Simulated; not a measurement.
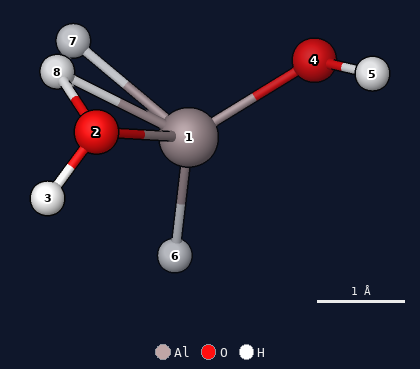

Figure 1. The starting structure (ball-and-stick view, seen at a tilt; atoms are numbered from 1 in the order of the input). Sticks mark near contacts.

**Molecular dynamics of AlH5O2 (part 1 of 3)**

The run: molecular dynamics of AlH5O2. Method and program: RKS PBE0/6-31G*.

It belongs to a series of runs on one base structure; here: dynamics from the highest image of the converged band. Figures and captions count atoms from 1; the log counts them from 0 in places.

Log
```
Engine: dft, aarch64-unknown-linux-gnu
Functional definition: PBE0
  parameter a = 0.25
  parameter kappa = 0.804
  parameter beta = 0.06672455060314922
  exchange = (1 - a)*pbe_x(kappa = kappa, mu = beta*pi^2/3) + a*exact_x
  correlation = pbe_c(beta = beta)
611 factors; integrals over basis functions are off by at most 7.0e-4 eV
mean field evaluation 1: about -10757.4093 eV, gradient 6.6e1 eV
mean field evaluation 2: about -10742.6543 eV, gradient 1.1e2 eV
mean field evaluation 4: about -10764.6824 eV, gradient 4.3e0 eV
mean field evaluation 8: about -10764.7234 eV, gradient 1.9e-2 eV
mean field -10764.72338690 eV, -395.5962878772 hartree, gradient 7.3e-5 eV, S^2 0.000000; 0 other end points of the search recorded, 0 dependent functions left out
the calculation of the forces begins
reference -10764.72342154 eV, -395.5962891500 hartree; 17, 17 occupied and 42, 42 virtual orbitals, 611 factors
md step     0: t =     0.00 fs  T =   300.0 K  F+E_penalty+E_count = -10764.72338690 eV  E_kin = 0.232668 eV  conserved = -10764.49071891 eV  (22 SCF iters)
these checks for a lower state are left out or cut short: starts, cluster_reference, orbital_swaps, neighbouring_geometries, increment
611 factors; integrals over basis functions are off by at most 7.2e-4 eV
mean field evaluation 16: about -10764.7196 eV, gradient 6.6e-2 eV
mean field -10764.71960967 eV, -395.5961490664 hartree, gradient 8.4e-5 eV, S^2 0.000000; 0 other end points of the search recorded, 0 dependent functions left out
the calculation of the forces begins
reference -10764.71964428 eV, -395.5961503383 hartree; 17, 17 occupied and 42, 42 virtual orbitals, 611 factors
md step     1: t =     0.50 fs  T =   295.3 K  F+E_penalty+E_count = -10764.71960967 eV  E_kin = 0.228985 eV  conserved = -10764.49062500 eV  (25 SCF iters)
[... from here on the SCF iterations and repeated set-up lines of each step are left out, up to the last step ...]
md step     2: t =     1.00 fs  T =   282.0 K  F+E_penalty+E_count = -10764.70908485 eV  E_kin = 0.218675 eV  conserved = -10764.49041019 eV  (25 SCF iters)
md step     3: t =     1.50 fs  T =   264.3 K  F+E_penalty+E_count = -10764.69513411 eV  E_kin = 0.204968 eV  conserved = -10764.49016652 eV  (25 SCF iters)
md step     4: t =     2.00 fs  T =   247.0 K  F+E_penalty+E_count = -10764.68156347 eV  E_kin = 0.191583 eV  conserved = -10764.48998016 eV  (25 SCF iters)
md step     5: t =     2.50 fs  T =   233.9 K  F+E_penalty+E_count = -10764.67129803 eV  E_kin = 0.181394 eV  conserved = -10764.48990419 eV  (25 SCF iters)
md step     6: t =     3.00 fs  T =   226.4 K  F+E_penalty+E_count = -10764.66553273 eV  E_kin = 0.175586 eV  conserved = -10764.48994633 eV  (25 SCF iters)
md step     7: t =     3.50 fs  T =   223.8 K  F+E_penalty+E_count = -10764.66361217 eV  E_kin = 0.173544 eV  conserved = -10764.49006795 eV  (25 SCF iters)
md step     8: t =     4.00 fs  T =   223.7 K  F+E_penalty+E_count = -10764.66365604 eV  E_kin = 0.173462 eV  conserved = -10764.49019436 eV  (25 SCF iters)
md step     9: t =     4.50 fs  T =   223.7 K  F+E_penalty+E_count = -10764.66374589 eV  E_kin = 0.173504 eV  conserved = -10764.49024208 eV  (25 SCF iters)
md step    10: t =     5.00 fs  T =   223.1 K  F+E_penalty+E_count = -10764.66322089 eV  E_kin = 0.173058 eV  conserved = -10764.49016328 eV  (25 SCF iters)
md step    11: t =     5.50 fs  T =   223.6 K  F+E_penalty+E_count = -10764.66338766 eV  E_kin = 0.173399 eV  conserved = -10764.48998865 eV  (25 SCF iters)
md step    12: t =     6.00 fs  T =   228.5 K  F+E_penalty+E_count = -10764.66701782 eV  E_kin = 0.177188 eV  conserved = -10764.48982954 eV  (24 SCF iters)
md step    13: t =     6.50 fs  T =   240.9 K  F+E_penalty+E_count = -10764.67665418 eV  E_kin = 0.186842 eV  conserved = -10764.48981210 eV  (24 SCF iters)
md step    14: t =     7.00 fs  T =   261.4 K  F+E_penalty+E_count = -10764.69272970 eV  E_kin = 0.202749 eV  conserved = -10764.48998024 eV  (24 SCF iters)
md step    15: t =     7.50 fs  T =   287.1 K  F+E_penalty+E_count = -10764.71292855 eV  E_kin = 0.222679 eV  conserved = -10764.49024960 eV  (24 SCF iters)
md step    16: t =     8.00 fs  T =   313.3 K  F+E_penalty+E_count = -10764.73344171 eV  E_kin = 0.242980 eV  conserved = -10764.49046131 eV  (24 SCF iters)
md step    17: t =     8.50 fs  T =   336.3 K  F+E_penalty+E_count = -10764.75132779 eV  E_kin = 0.260838 eV  conserved = -10764.49048951 eV  (22 SCF iters)
md step    18: t =     9.00 fs  T =   356.0 K  F+E_penalty+E_count = -10764.76638469 eV  E_kin = 0.276064 eV  conserved = -10764.49032104 eV  (24 SCF iters)
md step    19: t =     9.50 fs  T =   375.6 K  F+E_penalty+E_count = -10764.78133291 eV  E_kin = 0.291273 eV  conserved = -10764.49005998 eV  (24 SCF iters)
md step    20: t =    10.00 fs  T =   400.2 K  F+E_penalty+E_count = -10764.80023547 eV  E_kin = 0.310373 eV  conserved = -10764.48986215 eV  (24 SCF iters)
md step    21: t =    10.50 fs  T =   433.6 K  F+E_penalty+E_count = -10764.82614370 eV  E_kin = 0.336303 eV  conserved = -10764.48984055 eV  (24 SCF iters)
md step    22: t =    11.00 fs  T =   476.3 K  F+E_penalty+E_count = -10764.85938218 eV  E_kin = 0.369378 eV  conserved = -10764.49000370 eV  (24 SCF iters)
md step    23: t =    11.50 fs  T =   525.0 K  F+E_penalty+E_count = -10764.89739750 eV  E_kin = 0.407132 eV  conserved = -10764.49026558 eV  (25 SCF iters)
md step    24: t =    12.00 fs  T =   574.5 K  F+E_penalty+E_count = -10764.93606399 eV  E_kin = 0.445561 eV  conserved = -10764.49050271 eV  (25 SCF iters)
md step    25: t =    12.50 fs  T =   620.2 K  F+E_penalty+E_count = -10764.97161408 eV  E_kin = 0.481005 eV  conserved = -10764.49060884 eV  (25 SCF iters)
md step    26: t =    13.00 fs  T =   659.9 K  F+E_penalty+E_count = -10765.00233153 eV  E_kin = 0.511803 eV  conserved = -10764.49052877 eV  (24 SCF iters)
md step    27: t =    13.50 fs  T =   695.2 K  F+E_penalty+E_count = -10765.02942552 eV  E_kin = 0.539143 eV  conserved = -10764.49028285 eV  (24 SCF iters)
md step    28: t =    14.00 fs  T =   730.7 K  F+E_penalty+E_count = -10765.05667993 eV  E_kin = 0.566699 eV  conserved = -10764.48998093 eV  (24 SCF iters)
md step    29: t =    14.50 fs  T =   772.2 K  F+E_penalty+E_count = -10765.08871504 eV  E_kin = 0.598922 eV  conserved = -10764.48979294 eV  (24 SCF iters)
md step    30: t =    15.00 fs  T =   823.3 K  F+E_penalty+E_count = -10765.12837826 eV  E_kin = 0.638517 eV  conserved = -10764.48986082 eV  (24 SCF iters)
md step    31: t =    15.50 fs  T =   882.5 K  F+E_penalty+E_count = -10765.17463060 eV  E_kin = 0.684435 eV  conserved = -10764.49019534 eV  (24 SCF iters)
md step    32: t =    16.00 fs  T =   943.6 K  F+E_penalty+E_count = -10765.22245264 eV  E_kin = 0.731813 eV  conserved = -10764.49063969 eV  (24 SCF iters)
md step    33: t =    16.50 fs  T =   998.4 K  F+E_penalty+E_count = -10765.26527834 eV  E_kin = 0.774340 eV  conserved = -10764.49093834 eV  (24 SCF iters)
md step    34: t =    17.00 fs  T =  1041.8 K  F+E_penalty+E_count = -10765.29886424 eV  E_kin = 0.807976 eV  conserved = -10764.49088843 eV  (24 SCF iters)
md step    35: t =    17.50 fs  T =  1075.0 K  F+E_penalty+E_count = -10765.32425255 eV  E_kin = 0.833747 eV  conserved = -10764.49050565 eV  (24 SCF iters)
md step    36: t =    18.00 fs  T =  1105.4 K  F+E_penalty+E_count = -10765.34738161 eV  E_kin = 0.857311 eV  conserved = -10764.49007084 eV  (23 SCF iters)
md step    37: t =    18.50 fs  T =  1141.0 K  F+E_penalty+E_count = -10765.37484257 eV  E_kin = 0.884915 eV  conserved = -10764.48992738 eV  (24 SCF iters)
md step    38: t =    19.00 fs  T =  1184.5 K  F+E_penalty+E_count = -10765.40884992 eV  E_kin = 0.918682 eV  conserved = -10764.49016748 eV  (24 SCF iters)
md step    39: t =    19.50 fs  T =  1231.7 K  F+E_penalty+E_count = -10765.44586821 eV  E_kin = 0.955295 eV  conserved = -10764.49057332 eV  (24 SCF iters)
md step    40: t =    20.00 fs  T =  1275.0 K  F+E_penalty+E_count = -10765.47973911 eV  E_kin = 0.988871 eV  conserved = -10764.49086773 eV  (24 SCF iters)
md step    41: t =    20.50 fs  T =  1308.6 K  F+E_penalty+E_count = -10765.50584626 eV  E_kin = 1.014917 eV  conserved = -10764.49092963 eV  (24 SCF iters)
md step    42: t =    21.00 fs  T =  1331.1 K  F+E_penalty+E_count = -10765.52312184 eV  E_kin = 1.032330 eV  conserved = -10764.49079156 eV  (24 SCF iters)
md step    43: t =    21.50 fs  T =  1345.0 K  F+E_penalty+E_count = -10765.53368990 eV  E_kin = 1.043143 eV  conserved = -10764.49054672 eV  (24 SCF iters)
md step    44: t =    22.00 fs  T =  1355.3 K  F+E_penalty+E_count = -10765.54140826 eV  E_kin = 1.051105 eV  conserved = -10764.49030315 eV  (24 SCF iters)
md step    45: t =    22.50 fs  T =  1366.6 K  F+E_penalty+E_count = -10765.55008316 eV  E_kin = 1.059905 eV  conserved = -10764.49017849 eV  (24 SCF iters)
md step    46: t =    23.00 fs  T =  1381.3 K  F+E_penalty+E_count = -10765.56158500 eV  E_kin = 1.071316 eV  conserved = -10764.49026857 eV  (27 SCF iters)
md step    47: t =    23.50 fs  T =  1397.5 K  F+E_penalty+E_count = -10765.57442924 eV  E_kin = 1.083858 eV  conserved = -10764.49057074 eV  (27 SCF iters)
md step    48: t =    24.00 fs  T =  1409.3 K  F+E_penalty+E_count = -10765.58394896 eV  E_kin = 1.093021 eV  conserved = -10764.49092748 eV  (27 SCF iters)
md step    49: t =    24.50 fs  T =  1410.2 K  F+E_penalty+E_count = -10765.58477702 eV  E_kin = 1.093689 eV  conserved = -10764.49108790 eV  (27 SCF iters)
md step    50: t =    25.00 fs  T =  1397.3 K  F+E_penalty+E_count = -10765.57459157 eV  E_kin = 1.083687 eV  conserved = -10764.49090428 eV  (27 SCF iters)
md step    51: t =    25.50 fs  T =  1374.1 K  F+E_penalty+E_count = -10765.55618888 eV  E_kin = 1.065673 eV  conserved = -10764.49051587 eV  (24 SCF iters)
md step    52: t =    26.00 fs  T =  1347.6 K  F+E_penalty+E_count = -10765.53536959 eV  E_kin = 1.045107 eV  conserved = -10764.49026271 eV  (24 SCF iters)
md step    53: t =    26.50 fs  T =  1322.5 K  F+E_penalty+E_count = -10765.51604603 eV  E_kin = 1.025715 eV  conserved = -10764.49033086 eV  (24 SCF iters)
md step    54: t =    27.00 fs  T =  1298.4 K  F+E_penalty+E_count = -10765.49755135 eV  E_kin = 1.006988 eV  conserved = -10764.49056291 eV  (24 SCF iters)
md step    55: t =    27.50 fs  T =  1271.5 K  F+E_penalty+E_count = -10765.47677691 eV  E_kin = 0.986095 eV  conserved = -10764.49068229 eV  (24 SCF iters)
md step    56: t =    28.00 fs  T =  1239.8 K  F+E_penalty+E_count = -10765.45212402 eV  E_kin = 0.961540 eV  conserved = -10764.49058449 eV  (24 SCF iters)
md step    57: t =    28.50 fs  T =  1205.3 K  F+E_penalty+E_count = -10765.42514789 eV  E_kin = 0.934788 eV  conserved = -10764.49035972 eV  (24 SCF iters)
md step    58: t =    29.00 fs  T =  1172.3 K  F+E_penalty+E_count = -10765.39933663 eV  E_kin = 0.909190 eV  conserved = -10764.49014636 eV  (24 SCF iters)
md step    59: t =    29.50 fs  T =  1145.0 K  F+E_penalty+E_count = -10765.37802943 eV  E_kin = 0.888004 eV  conserved = -10764.49002558 eV  (24 SCF iters)
md step    60: t =    30.00 fs  T =  1125.8 K  F+E_penalty+E_count = -10765.36311022 eV  E_kin = 0.873105 eV  conserved = -10764.49000556 eV  (23 SCF iters)
md step    61: t =    30.50 fs  T =  1114.9 K  F+E_penalty+E_count = -10765.35476989 eV  E_kin = 0.864704 eV  conserved = -10764.49006634 eV  (24 SCF iters)
md step    62: t =    31.00 fs  T =  1111.0 K  F+E_penalty+E_count = -10765.35183352 eV  E_kin = 0.861656 eV  conserved = -10764.49017702 eV  (24 SCF iters)
md step    63: t =    31.50 fs  T =  1111.5 K  F+E_penalty+E_count = -10765.35235009 eV  E_kin = 0.862070 eV  conserved = -10764.49028034 eV  (24 SCF iters)
md step    64: t =    32.00 fs  T =  1114.5 K  F+E_penalty+E_count = -10765.35460516 eV  E_kin = 0.864323 eV  conserved = -10764.49028210 eV  (24 SCF iters)
md step    65: t =    32.50 fs  T =  1119.7 K  F+E_penalty+E_count = -10765.35855651 eV  E_kin = 0.868429 eV  conserved = -10764.49012774 eV  (24 SCF iters)
md step    66: t =    33.00 fs  T =  1130.2 K  F+E_penalty+E_count = -10765.36649726 eV  E_kin = 0.876565 eV  conserved = -10764.48993236 eV  (24 SCF iters)
md step    67: t =    33.50 fs  T =  1149.2 K  F+E_penalty+E_count = -10765.38123746 eV  E_kin = 0.891293 eV  conserved = -10764.48994409 eV  (24 SCF iters)
md step    68: t =    34.00 fs  T =  1176.3 K  F+E_penalty+E_count = -10765.40256611 eV  E_kin = 0.912306 eV  conserved = -10764.49026031 eV  (23 SCF iters)
md step    69: t =    34.50 fs  T =  1206.0 K  F+E_penalty+E_count = -10765.42595379 eV  E_kin = 0.935292 eV  conserved = -10764.49066140 eV  (24 SCF iters)
md step    70: t =    35.00 fs  T =  1231.2 K  F+E_penalty+E_count = -10765.44568706 eV  E_kin = 0.954846 eV  conserved = -10764.49084102 eV  (23 SCF iters)
md step    71: t =    35.50 fs  T =  1248.9 K  F+E_penalty+E_count = -10765.45927870 eV  E_kin = 0.968569 eV  conserved = -10764.49070976 eV  (24 SCF iters)
md step    72: t =    36.00 fs  T =  1261.6 K  F+E_penalty+E_count = -10765.46884976 eV  E_kin = 0.978431 eV  conserved = -10764.49041839 eV  (24 SCF iters)
md step    73: t =    36.50 fs  T =  1274.9 K  F+E_penalty+E_count = -10765.47895018 eV  E_kin = 0.988764 eV  conserved = -10764.49018569 eV  (23 SCF iters)
md step    74: t =    37.00 fs  T =  1293.3 K  F+E_penalty+E_count = -10765.49320946 eV  E_kin = 1.003053 eV  conserved = -10764.49015661 eV  (24 SCF iters)
md step    75: t =    37.50 fs  T =  1317.3 K  F+E_penalty+E_count = -10765.51202213 eV  E_kin = 1.021666 eV  conserved = -10764.49035641 eV  (23 SCF iters)
md step    76: t =    38.00 fs  T =  1342.8 K  F+E_penalty+E_count = -10765.53210370 eV  E_kin = 1.041401 eV  conserved = -10764.49070250 eV  (24 SCF iters)
md step    77: t =    38.50 fs  T =  1362.6 K  F+E_penalty+E_count = -10765.54780317 eV  E_kin = 1.056767 eV  conserved = -10764.49103594 eV  (27 SCF iters)
md step    78: t =    39.00 fs  T =  1370.0 K  F+E_penalty+E_count = -10765.55365514 eV  E_kin = 1.062486 eV  conserved = -10764.49116962 eV  (27 SCF iters)
md step    79: t =    39.50 fs  T =  1362.1 K  F+E_penalty+E_count = -10765.54734044 eV  E_kin = 1.056371 eV  conserved = -10764.49096990 eV  (27 SCF iters)
md step    80: t =    40.00 fs  T =  1342.5 K  F+E_penalty+E_count = -10765.53169572 eV  E_kin = 1.041218 eV  conserved = -10764.49047756 eV  (27 SCF iters)
md step    81: t =    40.50 fs  T =  1320.3 K  F+E_penalty+E_count = -10765.51395253 eV  E_kin = 1.023971 eV  conserved = -10764.48998133 eV  (27 SCF iters)
md step    82: t =    41.00 fs  T =  1304.2 K  F+E_penalty+E_count = -10765.50133036 eV  E_kin = 1.011464 eV  conserved = -10764.48986602 eV  (27 SCF iters)
md step    83: t =    41.50 fs  T =  1296.1 K  F+E_penalty+E_count = -10765.49544634 eV  E_kin = 1.005201 eV  conserved = -10764.49024562 eV  (27 SCF iters)
md step    84: t =    42.00 fs  T =  1289.3 K  F+E_penalty+E_count = -10765.49074203 eV  E_kin = 0.999939 eV  conserved = -10764.49080332 eV  (27 SCF iters)
md step    85: t =    42.50 fs  T =  1273.9 K  F+E_penalty+E_count = -10765.47906734 eV  E_kin = 0.987971 eV  conserved = -10764.49109669 eV  (26 SCF iters)
md step    86: t =    43.00 fs  T =  1244.5 K  F+E_penalty+E_count = -10765.45615857 eV  E_kin = 0.965213 eV  conserved = -10764.49094528 eV  (27 SCF iters)
md step    87: t =    43.50 fs  T =  1204.2 K  F+E_penalty+E_count = -10765.42445482 eV  E_kin = 0.933968 eV  conserved = -10764.49048704 eV  (27 SCF iters)
md step    88: t =    44.00 fs  T =  1162.0 K  F+E_penalty+E_count = -10765.39115730 eV  E_kin = 0.901165 eV  conserved = -10764.48999271 eV  (28 SCF iters)
md step    89: t =    44.50 fs  T =  1127.4 K  F+E_penalty+E_count = -10765.36408792 eV  E_kin = 0.874396 eV  conserved = -10764.48969213 eV  (28 SCF iters)
md step    90: t =    45.00 fs  T =  1106.7 K  F+E_penalty+E_count = -10765.34802302 eV  E_kin = 0.858321 eV  conserved = -10764.48970169 eV  (23 SCF iters)
md step    91: t =    45.50 fs  T =  1099.6 K  F+E_penalty+E_count = -10765.34278661 eV  E_kin = 0.852775 eV  conserved = -10764.49001134 eV  (24 SCF iters)
md step    92: t =    46.00 fs  T =  1099.8 K  F+E_penalty+E_count = -10765.34341672 eV  E_kin = 0.852930 eV  conserved = -10764.49048649 eV  (25 SCF iters)
md step    93: t =    46.50 fs  T =  1097.9 K  F+E_penalty+E_count = -10765.34236916 eV  E_kin = 0.851483 eV  conserved = -10764.49088593 eV  (28 SCF iters)
md step    94: t =    47.00 fs  T =  1086.2 K  F+E_penalty+E_count = -10765.33335764 eV  E_kin = 0.842415 eV  conserved = -10764.49094220 eV  (24 SCF iters)
md step    95: t =    47.50 fs  T =  1063.6 K  F+E_penalty+E_count = -10765.31542997 eV  E_kin = 0.824889 eV  conserved = -10764.49054087 eV  (28 SCF iters)
md step    96: t =    48.00 fs  T =  1037.5 K  F+E_penalty+E_count = -10765.29452602 eV  E_kin = 0.804623 eV  conserved = -10764.48990254 eV  (25 SCF iters)
md step    97: t =    48.50 fs  T =  1019.3 K  F+E_penalty+E_count = -10765.28004187 eV  E_kin = 0.790538 eV  conserved = -10764.48950368 eV  (25 SCF iters)
md step    98: t =    49.00 fs  T =  1016.3 K  F+E_penalty+E_count = -10765.27783471 eV  E_kin = 0.788174 eV  conserved = -10764.48966052 eV  (23 SCF iters)
md step    99: t =    49.50 fs  T =  1025.6 K  F+E_penalty+E_count = -10765.28565142 eV  E_kin = 0.795437 eV  conserved = -10764.49021488 eV  (25 SCF iters)
md step   100: t =    50.00 fs  T =  1037.5 K  F+E_penalty+E_count = -10765.29534729 eV  E_kin = 0.804620 eV  conserved = -10764.49072773 eV  (25 SCF iters)
md step   101: t =    50.50 fs  T =  1042.3 K  F+E_penalty+E_count = -10765.29927955 eV  E_kin = 0.808391 eV  conserved = -10764.49088889 eV  (24 SCF iters)
md step   102: t =    51.00 fs  T =  1037.1 K  F+E_penalty+E_count = -10765.29504595 eV  E_kin = 0.804364 eV  conserved = -10764.49068147 eV  (24 SCF iters)
md step   103: t =    51.50 fs  T =  1025.9 K  F+E_penalty+E_count = -10765.28591638 eV  E_kin = 0.795633 eV  conserved = -10764.49028378 eV  (24 SCF iters)
md step   104: t =    52.00 fs  T =  1016.4 K  F+E_penalty+E_count = -10765.27816909 eV  E_kin = 0.788251 eV  conserved = -10764.48991796 eV  (25 SCF iters)
md step   105: t =    52.50 fs  T =  1015.8 K  F+E_penalty+E_count = -10765.27759635 eV  E_kin = 0.787841 eV  conserved = -10764.48975493 eV  (25 SCF iters)
md step   106: t =    53.00 fs  T =  1027.5 K  F+E_penalty+E_count = -10765.28676029 eV  E_kin = 0.796891 eV  conserved = -10764.48986897 eV  (22 SCF iters)
md step   107: t =    53.50 fs  T =  1049.0 K  F+E_penalty+E_count = -10765.30381254 eV  E_kin = 0.813599 eV  conserved = -10764.49021370 eV  (25 SCF iters)
md step   108: t =    54.00 fs  T =  1073.6 K  F+E_penalty+E_count = -10765.32328197 eV  E_kin = 0.832665 eV  conserved = -10764.49061692 eV  (25 SCF iters)
md step   109: t =    54.50 fs  T =  1093.4 K  F+E_penalty+E_count = -10765.33882850 eV  E_kin = 0.847995 eV  conserved = -10764.49083379 eV  (25 SCF iters)
md step   110: t =    55.00 fs  T =  1104.1 K  F+E_penalty+E_count = -10765.34700398 eV  E_kin = 0.856305 eV  conserved = -10764.49069915 eV  (25 SCF iters)
md step   111: t =    55.50 fs  T =  1108.0 K  F+E_penalty+E_count = -10765.34965097 eV  E_kin = 0.859343 eV  conserved = -10764.49030843 eV  (25 SCF iters)
md step   112: t =    56.00 fs  T =  1112.0 K  F+E_penalty+E_count = -10765.35241051 eV  E_kin = 0.862416 eV  conserved = -10764.48999429 eV  (25 SCF iters)
md step   113: t =    56.50 fs  T =  1121.6 K  F+E_penalty+E_count = -10765.35989465 eV  E_kin = 0.869887 eV  conserved = -10764.49000774 eV  (25 SCF iters)
```

Timing: the PBE0/6-31G* dynamics run behind this (8 atoms in its input) took 5.7 min on one thread of Arm Neoverse V1, with a peak memory of 0.11 GiB. Launch command: `dft run input.yaml --threads 1 --pin off --max-ram 2048MiB --backend cpu --events-out ev --progress --plain --runs-dir out`. The host was shared with other jobs. The program was a development build.
